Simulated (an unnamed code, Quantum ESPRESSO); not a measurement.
# Zn(0001), 4 layers: capacitance across a vacuum gap, part 2 of 6

Aim: potential against charge for Zn(0001), 4 layers facing a metal electrode, and the capacitance that follows.

Quantum ESPRESSO 7.5; plane-wave DFT, PBEsol, GBRV ultrasoft pseudopotentials; geometry by the unnamed code with PAW datasets.

So far. Step 2 (Relaxation with the unnamed code):  Held were the atoms numbered 1 and 2; the forces quoted are those on the free ones.

### Step 3. SCF with pw.x: charge -0.0184 e

ESM with bc3 puts vacuum below and a metal electrode at the cell's upper end, z = c/2, which holds the counter charge and sets the zero of potential. tot_charge counts missing electrons, so a negative value adds electrons. The energies and forces that the log prints for charged cells are not used here.

Level of this step: plane-wave DFT, PBEsol, GBRV ultrasoft pseudopotentials (Quantum ESPRESSO 7.5).

The input, q0.in:

```
&control
  prefix = 'q0'
  outdir = './out'
  pseudo_dir = './pseudo'
  calculation = 'scf'
  tprnfor = .true.
/
&system
  ibrav = 0
  nat = 4
  ntyp = 1
  ecutwfc = 40
  ecutrho = 200
  occupations = 'smearing'
  smearing = 'mv'
  degauss = 0.02
  assume_isolated = 'esm'
  esm_bc = 'bc3'
  tot_charge = -0.0184
/
&electrons
  conv_thr = 1e-08
  mixing_beta = 0.4
  electron_maxstep = 120
  mixing_mode = 'local-TF'
/
ATOMIC_SPECIES
  Zn  65.3800  zn_pbesol_v1.uspp.F.UPF
CELL_PARAMETERS angstrom
  2.66000000001928 0.00000000000000 0.00000000000000
  1.33000000000964 2.30362757408330 0.00000000000000
  0.00000000000000 0.00000000000000 22.40544000000000
ATOMIC_POSITIONS crystal
  Zn  0.666666666667 0.666666666667 -0.054085422213
  Zn  0.000000000000 0.000000000000 0.056087821487
  Zn  0.666666666667 0.666666666667 0.166305274629
  Zn  -0.000000000000 0.000000000000 0.277245511906
K_POINTS automatic
  12 12 1 0 0 0
```

Launch:

```bash
OMP_NUM_THREADS=1 mpirun -n 4 pw.x -nk 4 -in q0.in > q0.out
```

Output:

```text
Program PWSCF v.7.5 starts
[citation notice left out]

     Parallel version (MPI & OpenMP), running on       4 processor cores
     Number of MPI processes:                 4
     Threads/MPI process:                     1

     MPI processes distributed on     1 nodes
[...]
Current dimensions of program PWSCF are:
     Max number of different atomic species (ntypx) = 10
     Max number of k-points (npk) =  40000
     Max angular momentum in pseudopotentials (lmaxx) =  4
     Message from routine setup:
     using ibrav=0 with symmetry is DISCOURAGED, use correct ibrav instead

     K-points division:     npool     =       4
     Subspace diagonalization in iterative solution of the eigenvalue problem:
     a serial algorithm will be used

     G-vector sticks info
     --------------------
     sticks:   dense  smooth     PW     G-vecs:    dense   smooth      PW
     Sum         349     283     91                44267    31629    6021

     Using Slab Decomposition

     bravais-lattice index     =            0
     lattice parameter (alat)  =       5.0267  a.u.
     unit-cell volume          =     926.4969 (a.u.)^3
     number of atoms/cell      =            4
     number of atomic types    =            1
     number of electrons       =        80.02
     number of Kohn-Sham states=           48
     kinetic-energy cutoff     =      40.0000  Ry
     charge density cutoff     =     200.0000  Ry
     scf convergence threshold =      1.0E-08
     mixing beta               =       0.4000
     number of iterations used =            8  local-TF  mixing
     Exchange-correlation= SLA  PW   PSX  PSC
                           (   1   4  10   8   0   0   0)

     Effective Screening Medium Method
     =================================
     Boundary Conditions: Vacuum-Slab-Metal
     total charge in unit cell        =  -0.0184
     grid points for fit at edges     =        4

     celldm(1)=   5.026671  celldm(2)=   0.000000  celldm(3)=   0.000000
     celldm(4)=   0.000000  celldm(5)=   0.000000  celldm(6)=   0.000000

     crystal axes: (cart. coord. in units of alat)
               a(1) = (   1.000000   0.000000   0.000000 )
               a(2) = (   0.500000   0.866025   0.000000 )
               a(3) = (   0.000000   0.000000   8.423098 )

     reciprocal axes: (cart. coord. in units 2 pi/alat)
               b(1) = (  1.000000 -0.577350  0.000000 )
               b(2) = (  0.000000  1.154701  0.000000 )
               b(3) = (  0.000000  0.000000  0.118721 )

     PseudoPot. # 1 for Zn read from file:
     ./pseudo/zn_pbesol_v1.uspp.F.UPF
     Pseudo is Ultrasoft, Zval = 20.0
     Generated by new atomic code, or converted to UPF format
     Using radial grid of  943 points,  6 beta functions with:
                l(1) =   0
                l(2) =   0
                l(3) =   1
                l(4) =   1
                l(5) =   2
                l(6) =   2
     Q(r) pseudized with  8 coefficients,  rinner =    1.100   1.100   1.100
                                                       1.100   1.100

     atomic species   valence    mass     pseudopotential
     Zn               20.00    65.38000     Zn( 1.00)

      6 Sym. Ops. (no inversion) found

   Cartesian axes

     site n.     atom                  positions (alat units)
         1        Zn     tau(   1) = (   1.0000000   0.5773503  -0.4555668  )
         2        Zn     tau(   2) = (   0.0000000   0.0000000   0.4724332  )
         3        Zn     tau(   3) = (   1.0000000   0.5773503   1.4008056  )
         4        Zn     tau(   4) = (   0.0000000   0.0000000   2.3352660  )

     number of k points=    19  Marzari-Vanderbilt smearing, width (Ry)=  0.0200
                       cart. coord. in units 2pi/alat
        k(    1) = (   0.0000000   0.0000000   0.0000000), wk =   0.0138889
        k(    2) = (   0.0000000   0.0962250   0.0000000), wk =   0.0833333
        k(    3) = (   0.0000000   0.1924501   0.0000000), wk =   0.0833333
        k(    4) = (   0.0000000   0.2886751   0.0000000), wk =   0.0833333
        k(    5) = (   0.0000000   0.3849002   0.0000000), wk =   0.0833333
        k(    6) = (   0.0000000   0.4811252   0.0000000), wk =   0.0833333
        k(    7) = (   0.0000000  -0.5773503   0.0000000), wk =   0.0416667
        k(    8) = (   0.0833333   0.1443376   0.0000000), wk =   0.0833333
        k(    9) = (   0.0833333   0.2405626   0.0000000), wk =   0.1666667
        k(   10) = (   0.0833333   0.3367877   0.0000000), wk =   0.1666667
[...]
k(   19) = (   0.3333333  -0.5773503   0.0000000), wk =   0.0277778

     Dense  grid:    44267 G-vectors     FFT dimensions: (  24,  24, 192)

     Smooth grid:    31629 G-vectors     FFT dimensions: (  24,  24, 180)

     Initial potential from superposition of free atoms

     starting charge      79.9995, renormalised to      80.0184

     negative rho (up, down):  5.370E-04 0.000E+00
     Starting wfcs are   52 randomized atomic wfcs

     Self-consistent Calculation

     iteration #  1     ecut=    40.00 Ry     beta= 0.40
     Davidson diagonalization with overlap
     c_bands:  2 eigenvalues not converged
     c_bands:  1 eigenvalues not converged
     c_bands:  1 eigenvalues not converged
     ethr =  1.00E-02,  avg # of iterations = 10.9

     Threshold (ethr) on eigenvalues was too large:
     Diagonalizing with lowered threshold

     Davidson diagonalization with overlap
     c_bands:  1 eigenvalues not converged
     ethr =  7.99E-04,  avg # of iterations =  4.6

     negative rho (up, down):  1.972E-03 0.000E+00

     total energy              =   -1844.92044418 Ry
     estimated scf accuracy    <       0.64804925 Ry

     iteration #  2     ecut=    40.00 Ry     beta= 0.40
[...]
negative rho (up, down):  5.436E-03 0.000E+00

[...]
total energy              =   -1844.89915975 Ry
     estimated scf accuracy    <       0.22837797 Ry

     iteration #  3     ecut=    40.00 Ry     beta= 0.40
[...]
c_bands:  3 eigenvalues not converged
     c_bands:  1 eigenvalues not converged
[...]
negative rho (up, down):  5.028E-03 0.000E+00

[...]
total energy              =   -1844.92475485 Ry
[...]
total energy              =   -1844.93825862 Ry
     estimated scf accuracy    <       0.00031512 Ry

     iteration # 10     ecut=    40.00 Ry     beta= 0.40
[...]
c_bands:  1 eigenvalues not converged
[...]
negative rho (up, down):  6.950E-04 0.000E+00

[...]
total energy              =   -1844.93729181 Ry
     estimated scf accuracy    <       0.00025471 Ry

     iteration # 11     ecut=    40.00 Ry     beta= 0.40
[...]
c_bands:  1 eigenvalues not converged
[...]
negative rho (up, down):  5.094E-04 0.000E+00

[...]
total energy              =   -1844.93719758 Ry
     estimated scf accuracy    <       0.00001114 Ry

     iteration # 12     ecut=    40.00 Ry     beta= 0.40
[...]
c_bands:  1 eigenvalues not converged
[...]
negative rho (up, down):  5.836E-04 0.000E+00

[...]
total energy              =   -1844.93768805 Ry
     estimated scf accuracy    <       0.00000346 Ry

     iteration # 13     ecut=    40.00 Ry     beta= 0.40
[...]
negative rho (up, down):  4.370E-04 0.000E+00

[...]
total energy              =   -1844.93724680 Ry
     estimated scf accuracy    <       0.00000589 Ry

     iteration # 14     ecut=    40.00 Ry     beta= 0.40
[...]
negative rho (up, down):  4.508E-04 0.000E+00

[...]
total energy              =   -1844.93743365 Ry
     estimated scf accuracy    <       0.00000166 Ry

     iteration # 15     ecut=    40.00 Ry     beta= 0.40
[...]
negative rho (up, down):  4.254E-04 0.000E+00

[...]
total energy              =   -1844.93750541 Ry
     estimated scf accuracy    <       0.00000019 Ry

     iteration # 16     ecut=    40.00 Ry     beta= 0.40
[...]
negative rho (up, down):  4.212E-04 0.000E+00

[...]
total energy              =   -1844.93748110 Ry
     estimated scf accuracy    <       0.00000021 Ry

     iteration # 17     ecut=    40.00 Ry     beta= 0.40
[...]
negative rho (up, down):  4.170E-04 0.000E+00

[...]
total energy              =   -1844.93756849 Ry
     estimated scf accuracy    <       0.00000009 Ry

     iteration # 18     ecut=    40.00 Ry     beta= 0.40
[...]
negative rho (up, down):  4.165E-04 0.000E+00

[...]
total energy              =   -1844.93757035 Ry
     estimated scf accuracy    <       0.00000008 Ry

     iteration # 19     ecut=    40.00 Ry     beta= 0.40
[...]
negative rho (up, down):  4.173E-04 0.000E+00

[...]
total energy              =   -1844.93755489 Ry
     estimated scf accuracy    <       0.00000001 Ry

     iteration # 20     ecut=    40.00 Ry     beta= 0.40
[...]
negative rho (up, down):  4.154E-04 0.000E+00

[...]
total energy              =   -1844.93754323 Ry
     estimated scf accuracy    <       0.00000002 Ry

     iteration # 21     ecut=    40.00 Ry     beta= 0.40
[...]
negative rho (up, down):  4.153E-04 0.000E+00

[...]
End of self-consistent calculation

          k = 0.0000 0.0000 0.0000 (  3913 PWs)   bands (ev):

  -128.5475-128.5452-128.3626-128.3480 -82.8624 -82.8555 -82.8420 -82.8420
   -82.8398 -82.8398 -82.6851 -82.6704 -82.6542 -82.6542 -82.6400 -82.6400
   -12.4298 -11.5763 -10.8910 -10.8238 -10.1149  -9.9332  -9.9332  -9.9088
    -9.9088  -9.8898  -9.7277  -9.7277  -9.7156  -9.7156  -9.4954  -9.4954
    -9.3948  -9.3948  -9.2411  -9.2411  -9.2267  -9.2267  -9.0075  -6.9581
    -4.7995  -1.8008   0.3305   1.3370   1.6427   3.3645   3.7049   6.3802

          k = 0.0000 0.0962 0.0000 (  3913 PWs)   bands (ev):

  -128.5473-128.5450-128.3624-128.3478 -82.8621 -82.8554 -82.8439 -82.8425
   -82.8418 -82.8403 -82.6849 -82.6702 -82.6561 -82.6547 -82.6419 -82.6405
   -12.2257 -11.3870 -10.7579 -10.7258 -10.0970  -9.9589  -9.9373  -9.9037
    -9.8857  -9.8626  -9.7536  -9.7416  -9.6825  -9.6704  -9.5597  -9.5078
    -9.4874  -9.4002  -9.2999  -9.2680  -9.2466  -9.2317  -8.7825  -6.8063
    -4.5272  -1.6010   0.5229   1.5321   1.8385   3.5628   3.8974   6.5763

          k = 0.0000 0.1925 0.0000 (  3907 PWs)   bands (ev):

  -128.5468-128.5445-128.3619-128.3473 -82.8613 -82.8551 -82.8491 -82.8470
   -82.8439 -82.8417 -82.6844 -82.6697 -82.6614 -82.6561 -82.6472 -82.6418
   -11.6410 -10.8868 -10.4979 -10.4504 -10.0678 -10.0124  -9.9801  -9.9430
    -9.8270  -9.7778  -9.7544  -9.7398  -9.7359  -9.5890  -9.5506  -9.5261
    -9.5035  -9.4144  -9.4121  -9.2622  -9.2593  -9.2449  -8.3118  -6.3474
    -3.7589  -1.0041   1.0995   2.1154   2.4249   4.1531   4.4722   7.1552

          k = 0.0000 0.2887 0.0000 (  3951 PWs)   bands (ev):

  -128.5461-128.5439-128.3612-128.3466 -82.8603 -82.8569 -82.8545 -82.8538
   -82.8458 -82.8436 -82.6836 -82.6689 -82.6687 -82.6580 -82.6544 -82.6437
   -10.8835 -10.5081 -10.3512 -10.2838 -10.1089 -10.0654  -9.9680  -9.9358
    -9.7894  -9.6664  -9.6318  -9.6162  -9.5807  -9.5778  -9.5404  -9.4575
    -9.4555  -9.3497  -9.3355  -9.2832  -9.2609  -8.8785  -7.5060  -5.5382
    -2.5837  -0.0231   2.0535   3.0747   3.3956   4.7638   5.1457   5.3335

          k = 0.0000 0.3849 0.0000 (  3959 PWs)   bands (ev):

  -128.5454-128.5432-128.3605-128.3460 -82.8639 -82.8620 -82.8584 -82.8542
   -82.8477 -82.8455 -82.6829 -82.6759 -82.6682 -82.6617 -82.6599 -82.6456
   -10.6100 -10.5343 -10.3825 -10.3211 -10.2167 -10.1684  -9.9987  -9.8319
    -9.6916  -9.6702  -9.5150  -9.5138  -9.4960  -9.4005  -9.3716  -9.3483
    -9.2940  -9.2796  -9.1612  -9.1474  -8.5507  -7.6775  -6.2190  -4.3167
    -1.0757   1.2106   1.5090   2.3996   3.2451   3.8978   4.5324   4.8007

          k = 0.0000 0.4811 0.0000 (  3966 PWs)   bands (ev):

  -128.5449-128.5427-128.3600-128.3455 -82.8691 -82.8671 -82.8576 -82.8540
   -82.8491 -82.8468 -82.6823 -82.6812 -82.6676 -82.6670 -82.6613 -82.6470
   -10.6374 -10.6060 -10.4634 -10.3811 -10.2902 -10.2482 -10.0336  -9.8865
    -9.7034  -9.6369  -9.5302  -9.3988  -9.3752  -9.3395  -9.2952  -9.2816
    -9.2076  -9.1967  -9.0168  -9.0030  -6.7786  -5.8902  -4.5126  -2.9287
    -1.2527  -0.5650   0.4095   1.0853   2.2586   3.4652   5.1708   5.8375

[...]
the Fermi energy is    -2.0855 ev

!    total energy              =   -1844.93754427 Ry
     estimated scf accuracy    <          1.6E-09 Ry
     smearing contrib. (-TS)   =      -0.00145350 Ry
     internal energy E=F+TS    =   -1844.93609077 Ry

     The total energy is F=E-TS. E is the sum of the following terms:
     one-electron contribution = -100104.42788267 Ry
     hartree contribution      =   50034.83583471 Ry
     xc contribution           =    -166.76539098 Ry
     ewald contribution        =   48391.42134817 Ry

     convergence has been achieved in  21 iterations

     Forces acting on atoms (cartesian axes, Ry/au):

     atom    1 type  1   force =     0.00000000    0.00000000    0.00502447
     atom    2 type  1   force =     0.00000000    0.00000000    0.00100764
     atom    3 type  1   force =     0.00000000    0.00000000   -0.00001628
     atom    4 type  1   force =     0.00000000    0.00000000   -0.00619688

     Total force =     0.008041     Total SCF correction =     0.000198

[...]
=------------------------------------------------------------------------------=
   JOB DONE.
=------------------------------------------------------------------------------=
[...]
```

This step gave:

- Fermi energy: -2.086 eV
- vacuum line at the lower end of the cell, over the Fermi level: 3.955 eV
- slope of the potential above: -0.5403 eV/Å
- vacuum line at the upper end of the cell, over the Fermi level: 2.087 eV

The potential energy, planar mean oscillates, so the rows of the table below give means over windows of 2.57 Å about each position, cut where the curve ends. Its maxima inside the range that stand out by 2 % of the span (Å: eV): 0.0: 0.614, 2.5: 0.559, 5.0: 0.665, 8.4: 3.41. Its minima: -1.2: -15.2, 1.3: -15.5, 3.7: -15.5, 6.2: -15.3.

Electrostatic potential energy of an electron; zero at the Fermi level. The potential energy, planar mean by z; means over each step:

```tsv
z (Å)	potential energy, planar mean (eV)
-9.91	3.95
-7.34	3.95
-4.77	3.93
-2.20	-3.25
0.37	-6.85
2.94	-6.82
5.51	-6.54
8.08	2.08
10.65	2.61
```

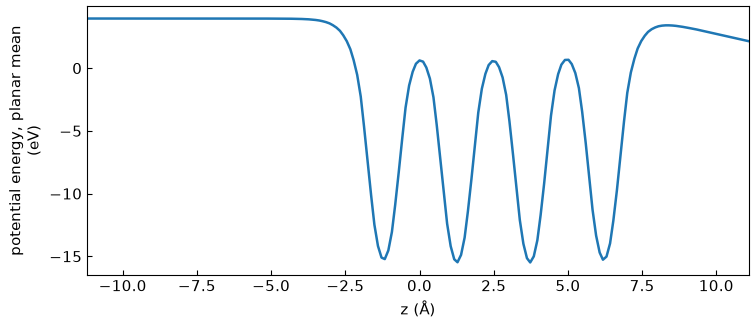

Potential energy, planar mean against z.

The run needed 21 iterations to bring the estimated error under 1e-08 Ry.

Inside the slab this potential holds the local part of the pseudopotentials, which can be repulsive at the nuclei; only its value in the vacuum has a meaning of its own.

Gauss's law asks for a slope of 180.95 q/A = -0.543 eV/Å in the gap; the run gives -0.540.

### Step 4. SCF with pw.x: charge -0.0092 e

The charge is stepped; where the run before has converged, its density is the start.

q1.in, as its differences from the input of step 3:

```diff
@@ -1,3 +1,3 @@
 &control
-  prefix = 'q0'
+  prefix = 'q1'
   outdir = './out'
@@ -18,3 +18,3 @@
   esm_bc = 'bc3'
-  tot_charge = -0.0184
+  tot_charge = -0.0092
 /
@@ -25,2 +25,3 @@
   mixing_mode = 'local-TF'
+  startingpot = 'file'
 /
```

Launch:

```bash
cp -r out/q0.save out/q1.save
OMP_NUM_THREADS=1 mpirun -n 4 pw.x -nk 4 -in q1.in > q1.out
```

Output:

```text
[banner, memory and clock lines left out]
Program PWSCF v.7.5 starts
[...]
Message from routine setup:
[...]
number of electrons       =        80.01
     number of Kohn-Sham states=           48
     kinetic-energy cutoff     =      40.0000  Ry
     charge density cutoff     =     200.0000  Ry
[...]
number of k points=    19  Marzari-Vanderbilt smearing, width (Ry)=  0.0200
[...]
Dense  grid:    44267 G-vectors     FFT dimensions: (  24,  24, 192)
[...]
The initial density is read from file :
[...]
negative rho (up, down):  4.152E-04 0.000E+00
     Starting wfcs are   52 randomized atomic wfcs
[...]
negative rho (up, down):  3.827E-04 0.000E+00
[...]
estimated scf accuracy    <       0.12057347 Ry
[...]
negative rho (up, down):  4.410E-04 0.000E+00
[...]
estimated scf accuracy    <       0.05746747 Ry
[...]
negative rho (up, down):  2.425E-04 0.000E+00
[...]
estimated scf accuracy    <       0.00051935 Ry
[...]
negative rho (up, down):  1.113E-04 0.000E+00
[...]
estimated scf accuracy    <       0.00078706 Ry
[...]
negative rho (up, down):  7.550E-05 0.000E+00
[...]
estimated scf accuracy    <       0.00027230 Ry
[...]
negative rho (up, down):  7.623E-05 0.000E+00
[...]
estimated scf accuracy    <       0.00013255 Ry
[...]
negative rho (up, down):  1.068E-04 0.000E+00
[...]
estimated scf accuracy    <       0.00004986 Ry
[...]
negative rho (up, down):  1.478E-04 0.000E+00
[...]
estimated scf accuracy    <       0.00000958 Ry
[...]
negative rho (up, down):  2.803E-04 0.000E+00
[...]
estimated scf accuracy    <       0.00000556 Ry
[...]
negative rho (up, down):  3.063E-04 0.000E+00
[...]
estimated scf accuracy    <       0.00000217 Ry
[...]
negative rho (up, down):  3.897E-04 0.000E+00
[...]
estimated scf accuracy    <       0.00000144 Ry
[...]
negative rho (up, down):  4.289E-04 0.000E+00
[...]
estimated scf accuracy    <       0.00000020 Ry
[...]
negative rho (up, down):  4.230E-04 0.000E+00
[...]
estimated scf accuracy    <       0.00000003 Ry
[...]
negative rho (up, down):  4.288E-04 0.000E+00
[...]
the Fermi energy is    -3.0123 ev
!    total energy              =   -1844.93505999 Ry
     estimated scf accuracy    <          7.5E-09 Ry
     smearing contrib. (-TS)   =      -0.00139708 Ry
     internal energy E=F+TS    =   -1844.93366291 Ry
[...]
one-electron contribution = -100099.00842976 Ry
     hartree contribution      =   50029.41513963 Ry
     xc contribution           =    -166.76172095 Ry
     ewald contribution        =   48391.42134817 Ry
     convergence has been achieved in  14 iterations
[...]
Total force =     0.007840     Total SCF correction =     0.000373
[...]
```

Numbers from this step:

```
Fermi energy                                                   : -3.012 eV
vacuum line at the lower end of the cell, over the Fermi level : 3.965 eV
slope of the potential above                                   : -0.2696 eV/Å
vacuum line at the upper end of the cell, over the Fermi level : 3.013 eV
```

The electrode's potential over the Fermi level goes from 2.087 to 3.013 eV, the far face's from 3.955 to 3.965 eV.

(Part 2 of 6 ends here.)

[Logs are printed without paths, hosts, clocks, repeated set-up lines and the standing remarks that a program may print on its own settings, such as how far it seeks lower states.]

[Hosts, paths, dates, database ids (printed as entryN), source tags and the programs' standing remarks are cut or masked in the printed files.]

[Maps of the electrostatic potential energy from the unnamed code leave out the sawtooth potential of an applied field or a dipole correction, so their vacuum need not be flat; planar profiles and work functions include it.]
